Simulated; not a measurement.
**Wannier-function calculation of MgS**

- system: MgS (Fm-3m, 2 atoms in the cell)
- method: DFT, PBE, plane waves, PAW, no spin polarisation

The structure was built on a prototype by a generator. The geometry comes from this level: r2SCAN. It belongs to a series of runs on one base structure; here: one more shell.

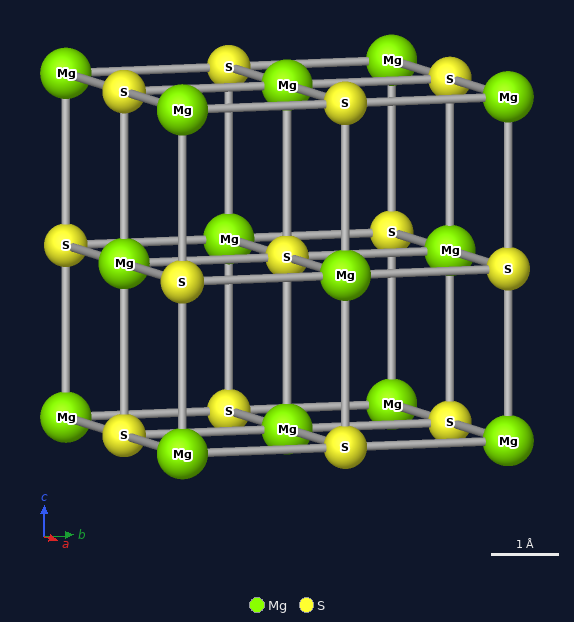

**Figure 1.** The structure as given in the input (ball-and-stick view of the cell 4 times as large as that of the calculation, set on its symmetry axes, seen slightly off an axis).

### Input
```yaml
crystal:
  lattice:
    - [0.0, 2.601517937, 2.601517937]
    - [2.601517937, 0.0, 2.601517937]
    - [2.601517937, 2.601517937, 0.0]
  atoms:
    - { symbol: Mg, position: [0.0, 0.0, 0.0] }
    - { symbol: S, position: [0.5, 0.5, 0.5] }
kpoints:
  mp_grid: { grid: [6, 6, 6] }
  band_path:
    path:
      - [[0.0, 0.0, 0.0], [0.5, 6.013027798006e-35, 0.5], [0.625, 0.25, 0.625]]
      - [[0.375, 0.375, 0.75], [0.0, 0.0, 0.0], [0.5, 0.5, 0.5], [0.5, 0.25, 0.75], [0.5, 6.013027798006e-35, 0.5]]
    npoints: 10
hamiltonian:
  xc: pbe
scf:
  occupations: { method: fixed }
  n_extra_bands: 6
output:
  forces: false
  stress: false
  eigenvalues: true
  wannier:
    kmesh: [6, 6, 6]
    projections: [{ species: S, l: p, shell: 3 }, { species: Mg, l: s, shell: 3 }]
    minimise: true
    write_hr: true
    conv_tol: 1.0e-08
    max_iter: 1000
  write_density: true
  write_potential: true
  elf: true
  volumetric_format: npy
```

### File wannier.win
```
! dft wannier90 interface
! projections by site (counted from 0) and shell: 1 3P, 0 3S
! states of the run's bands (counted from 1): 6-8, combinations of 9-12
! their least projectability: 0.2810
num_bands = 4
num_wann  = 4
num_iter  = 2000
conv_tol = 1e-8
conv_window = 5
guiding_centres = true
write_hr = true

begin unit_cell_cart
Ang
                      0.0              2.601517937              2.601517937
              2.601517937                      0.0              2.601517937
              2.601517937              2.601517937                      0.0
end unit_cell_cart

begin atoms_frac
Mg                       0.0                      0.0                      0.0
S                        0.5                      0.5                      0.5
end atoms_frac

mp_grid = 6 6 6
```

Run on 4 threads of Arm Neoverse V2, 24 GiB of memory available, shared host.

Launch command:
```bash
dft run input.yaml --threads 4 --pin off --max-ram 3686MiB --backend cpu --events-out ev --progress --plain --runs-dir out
```

### Output
```
scf.n_extra_bands = 6 over 8 filled bands (N_el = 16.0): the run solves 14 bands
Engine: dft, aarch64-unknown-linux-gnu
Pseudopotentials: kind: paw
Pseudopotential: Mg, paw, valence charge 10, recommended cutoff 420 eV (normal), Mg.paw
Pseudopotential: S, paw, valence charge 6, recommended cutoff 420 eV (normal), S.paw
Functional definition: PBE
  parameter kappa = 0.804
  parameter beta = 0.06672455060314922
  exchange = pbe_x(kappa = kappa, mu = beta*pi^2/3)
  correlation = pbe_c(beta = beta)
Crystal: 2 atoms, lattice volume = 35.214 Å³
Basis set: ecut = 420 eV, 701 PW (Γ)
Bands: 14, of which v1, the nominal top of the filled ones, is band 8 counted from 1 (7 counted from 0)
Symmetry: 48 space group operations
Space group: Fm-3m (ITA 225), of the structure as read, at distance tolerance 3.3e-5 Å
k-points: 16 of 216
Non-local potential: Mg, projectors of the file, l = 0: 3, l = 1: 2, l = 2: 1
Non-local potential: S, projectors of the file, l = 0: 2, l = 1: 2, l = 2: 2
PAW form: soft (Blöchl's): semilocal exchange-correlation on the pseudo side does not see the compensation charge
PAW one-centre angular grid: Mg, 110 points (default); XC on 64 Gauss nodes
PAW one-centre angular grid: S, 110 points (default); XC on 64 Gauss nodes
Initial density: superposition of atomic densities (neutral atoms: chi_scale 0, normalization atom), corrected by the library's trained network
Initial wavefunctions: pseudopotential atomic-orbital guess
Functional: x = pbe(κ = 0.804, μ = 0.2195149727645171), c = pbe(β = 0.06672455060314922)
SCF iter   1: F=—  HF=-2828.744400 eV  |F-HF|=—  |Δ(HF+E_count)|=         —  Δρ=3.70e-4  dr2=2.36e-5  ethr=1.77e-3  ⟨swp⟩=5.4  Hψ=1129  notcnv=0  defer=57
preconditioner: auto → none  [insulator: Δε(μ)=2.782 eV  Ē_g=13.472 eV  n_scr=8 (ndim 8)  ℏωp=17.7 eV  f_vac=0.000  ε∞_Penn≈2.7]
SCF iter   2: F=—  HF=-2828.744175 eV  |F-HF|=—  |Δ(HF+E_count)|=   2.25e-4  Δρ=3.38e-4  dr2=5.71e-5  ethr=1.48e-7  ⟨swp⟩=3.0  Hψ=550  notcnv=0  defer=60
SCF iter   3: F=—  HF=-2828.744175 eV  |F-HF|=—  |Δ(HF+E_count)|=   3.26e-7  Δρ=1.25e-4  dr2=3.03e-6  ethr=1.48e-7  ⟨swp⟩=2.0  Hψ=259  notcnv=0  defer=61
SCF iter   4: F=—  HF=-2828.744190 eV  |F-HF|=—  |Δ(HF+E_count)|=   1.49e-5  Δρ=7.50e-5  dr2=2.46e-6  ethr=1.89e-8  ⟨swp⟩=2.0  Hψ=261  notcnv=0  defer=61
SCF iter   5: F=—  HF=-2828.744190 eV  |F-HF|=—  |Δ(HF+E_count)|=   2.47e-7  Δρ=4.28e-5  dr2=9.69e-7  ethr=1.54e-8  ⟨swp⟩=1.0  Hψ=197  notcnv=0  defer=61
SCF iter   6: F=-2828.744190 eV  HF=-2828.744190 eV  |F-HF|=7.19e-8  |Δ(HF+E_count)|=   2.86e-7  Δρ=1.33e-5  dr2=9.77e-8  ethr=6.25e-10  ⟨swp⟩=6.1  Hψ=1045  notcnv=0
SCF 1 converged in 6 iterations: F = -2828.744190 eV  dr2 = 9.77e-8
  greatest PAW one-centre occupation: 1.000 electrons in one spin orbital (limit 2), on the Mg atom at site 0 (counted from 0), in its partial waves of l = 0
NSCF: frozen V_eff on 62 k-points
NSCF: frozen V_eff on 19 k-points
the Wannier pass solved 19 of the 216 points of its mesh, and has the states at the others by symmetry: states obtained by the crystal's operations at points that were solved too leave a residual of 3.10e-13 eV (read by the count's bands and the next), within 4.17e-6 eV
NSCF: frozen V_eff on 19 k-points
the Wannier pass solved 19 of the 216 points of its mesh, and has the states at the others by symmetry: states obtained by the crystal's operations at points that were solved too leave a residual of 2.77e-13 eV (read by the count's bands and the next), within 4.17e-6 eV
SCF converged after 6 iterations
Free energy (F): -2828.744190 eV
Harris-Foulkes:  -2828.744190 eV  (|F-HF|=7.19e-8)
Internal energy: -2828.744190 eV  (E = F + TS)
E sigma→0 (E₀):  -2828.744190 eV
Fermi energy:    6.392824 eV
--- Per-component energies (eV) ---
  E_band       = -331.785854
  E_kinetic    = 185.314868
  E_local      = -1665.860250  (includes V_loc(G=0)·N_el)
  E_nonlocal   = 123.406536
  E_hartree    = 593.018917
  E_xc         = -127.753325
  E_vxc        = -127.047266  (∫ρ·V_xc dr)
  E_paw        = -893.077928  (= ΣΔE_a)
  E_vpaw       = -33.636778  (= ΣTr[D̂ρ^β])
  E_aug_tail   = -0.000002  (compensation charges beyond the density's cutoff)
  E_ewald      = -1043.793004
  E_smearing   = -0.000000  (= −TS)
  E_closure    = 0.000000  (closes the sum)
  Σ components = -2828.744190   (vs F -2828.744190, Δ=0.00e0)
--- Band table (eV; the first three rows and the last of 16) ---
  k-point 0: bands = ["-68.3298", "-35.0814", "-35.0814", "-35.0814", "-6.2739", "6.3928", "6.3928", "6.3928", "10.1154", "14.3079", "14.3079", "14.3079", "16.6513", "16.6513"]
  k-point 1: bands = ["-68.3297", "-35.0831", "-35.0816", "-35.0816", "-6.0086", "4.7670", "6.2240", "6.2240", "11.2098", "14.0271", "14.5706", "14.5706", "15.9876", "15.9876"]
  k-point 2: bands = ["-68.3296", "-35.0863", "-35.0821", "-35.0821", "-5.3687", "2.5564", "5.9316", "5.9316", "11.1755", "13.7113", "13.7113", "15.7386", "17.8262", "17.8262"]
  k-point 15: bands = ["-68.3294", "-35.0864", "-35.0847", "-35.0839", "-4.5624", "2.6508", "3.8196", "4.1842", "10.8082", "12.5975", "15.5323", "16.1633", "20.2159", "21.3891"]
Wannier search: line search 1 of at most 1000: gauge-dependent spread (as the search counts it) 0.6074804 Å², largest recent change 1.0e-1 Å² and fall left 4.8e-4 Å² against conv_tol 1.0e-8 Å², 0 stops escaped
```

### File rho_z.tsv
```
# z_ang	rho[e/angstrom^3]
# format = dft-planar-average/11
# lattice	0.000000000	2.601517937	2.601517937
# lattice	2.601517937	0.000000000	2.601517937
# lattice	2.601517937	2.601517937	0.000000000
# sites	2
# site	12	0.000000000	0.000000000	0.000000000
# site	16	2.601517937	2.601517937	2.601517937
0.000000	1.168349e0
0.147164	1.056509e0
0.294328	7.856363e-1
0.441492	4.976264e-1
0.588656	3.057226e-1
0.735820	2.331229e-1
0.882984	2.376005e-1
1.030149	2.711521e-1
1.177313	3.078925e-1
1.324477	3.364700e-1
1.471641	3.519723e-1
1.618805	3.562000e-1
1.765969	3.555442e-1
1.913133	3.555442e-1
2.060297	3.562000e-1
2.207461	3.519723e-1
2.354625	3.364700e-1
2.501789	3.078925e-1
2.648953	2.711521e-1
2.796117	2.376005e-1
2.943282	2.331229e-1
3.090446	3.057226e-1
3.237610	4.976264e-1
3.384774	7.856363e-1
3.531938	1.056509e0
```

### File v_z.tsv
```
# z_ang	v_es[eV]	v_tot[eV]
# format = dft-planar-average/11
# xc	pbe
# density_cutoff_ev	1680
# datasets	Mg=:simpson_from_first_knot:soft	S=:simpson_from_first_knot:soft
# lattice	0.000000000	2.601517937	2.601517937
# lattice	2.601517937	0.000000000	2.601517937
# lattice	2.601517937	2.601517937	0.000000000
# sites	2
# site	12	0.000000000	0.000000000	0.000000000
# site	16	2.601517937	2.601517937	2.601517937
0.000000	-4.213433e-1	-9.038430e0
0.147164	-4.669143e-2	-8.684696e0
0.294328	9.828535e-1	-7.709736e0
0.441492	2.399933e0	-6.378074e0
0.588656	3.820028e0	-5.060271e0
0.735820	4.836387e0	-4.176551e0
0.882984	5.119502e0	-4.112922e0
1.030149	4.660291e0	-4.869349e0
1.177313	3.818224e0	-6.062901e0
1.324477	3.032438e0	-7.252379e0
1.471641	2.520603e0	-8.160294e0
1.618805	2.265245e0	-8.728593e0
1.765969	2.168835e0	-9.001892e0
1.913133	2.168835e0	-9.001892e0
2.060297	2.265245e0	-8.728593e0
2.207461	2.520603e0	-8.160294e0
2.354625	3.032438e0	-7.252379e0
2.501789	3.818224e0	-6.062901e0
2.648953	4.660291e0	-4.869349e0
2.796117	5.119502e0	-4.112922e0
2.943282	4.836387e0	-4.176551e0
3.090446	3.820028e0	-5.060271e0
3.237610	2.399933e0	-6.378074e0
3.384774	9.828535e-1	-7.709736e0
3.531938	-4.669143e-2	-8.684696e0
```

### File wannier.spreads.toml
```
omega_i_ang2 = 12.15279131325822
omega_d_ang2 = 0.00000000006110260700467852
omega_od_ang2 = 0.6028021720791603
omega_total_ang2 = 12.755593485398483
least_projectability = 0.28101284662517345
b_vectors_match_mmn = true
n_iter = 37
converged = true
rejected_fitted_steps = 0

[[wannier]]
r = [2.601517936999887, 2.6015179370000827, 2.601517937000148]
spread = 2.054370143434941

[[wannier]]
r = [2.6015179370000547, 2.6015179370001573, 2.601517937000101]
spread = 2.0543716349173735

[[wannier]]
r = [2.6015179369998984, 2.6015179370001125, 2.601517936999961]
spread = 2.0543742971150927

[[wannier]]
r = [0.00000000000002478469689316794, -0.00000000000018391209334141147, -0.00000000000013258075779843145]
spread = 6.5924774099313685

[[curvature_check]]
after_line_search = 9
omega_tilde_before_ang2 = 0.6067400040895926
krylov_steps = 16
lowest_ritz_value_ang2 = -0.00888517463402649
residual_ang2 = 1.0294236346402021e-12
settled = true
first_negative_step = 3
curvature_along_ang2 = -0.008885174634026499
angle_rad = 1.089974733926368
omega_tilde_after_ang2 = 0.6033252400470447
outcome = "escaped"

[[curvature_check]]
after_line_search = 37
omega_tilde_before_ang2 = 0.6028021721402629
krylov_steps = 26
lowest_ritz_value_ang2 = 0.001961810622202341
residual_ang2 = 5.817635397412303e-12
settled = true
outcome = "no-negative-curvature"
```

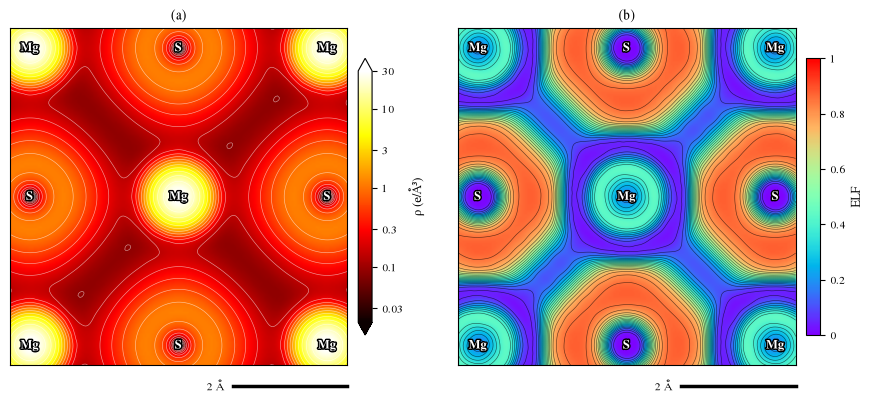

**Figure 2.** (a) valence charge density (pseudo); (b) ELF on the (100) plane of the conventional cell. Atoms in the plane: Mg and S. Mg–S (2.60 Å): ρ is about 0.27 e/Å³ halfway; the ELF is about 0.75 at the midpoint (ionic bonding with no shared pair). Away from the nuclei the density in this plane falls to 0.09 e/Å³ at its lowest. Core electrons are frozen (PAW), so the fields are smoothed inside the atomic spheres.

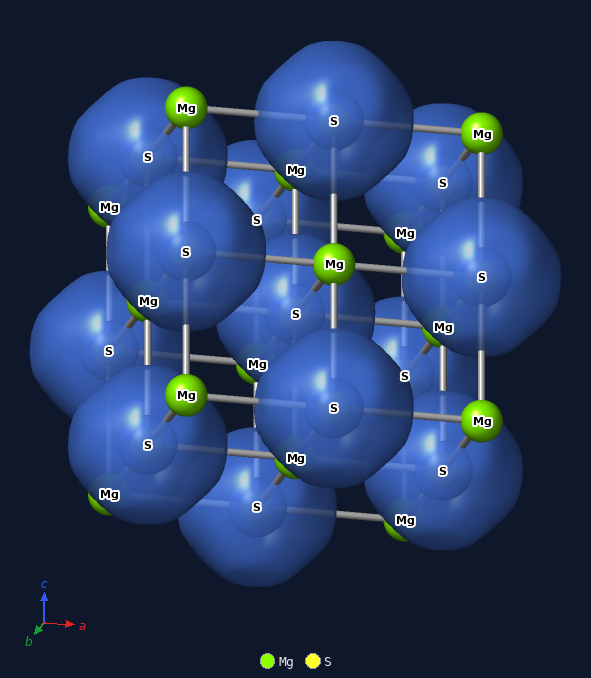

**Figure 3.** Isosurface of the electron localisation function at 0.65 (blue), seen at an oblique angle. Core shells and regions of very low density are left out. Sticks mark near contacts. The outline is the cell set on symmetry axes. Along the contacts the grid gives the following. Mg–S (2.60 Å): the ELF is about 0.75 at the midpoint (a closed-shell, largely ionic contact).

### Summary

- outcome: converged
- space group (tolerance 0.01 Å): Fm-3m (225)
- electrons treated: 16
- free energy: −2828.7442 eV
- total spread of the Wannier functions: 12.756 Å²
- Fermi energy: 6.393 eV
- gap on the k-point mesh: 2.79 eV
- wall time: 1.1 s (CPU time 3.1 s)
- peak memory: 0.27 GiB

### Remarks

Settings chosen away from the usual ones: one more shell.
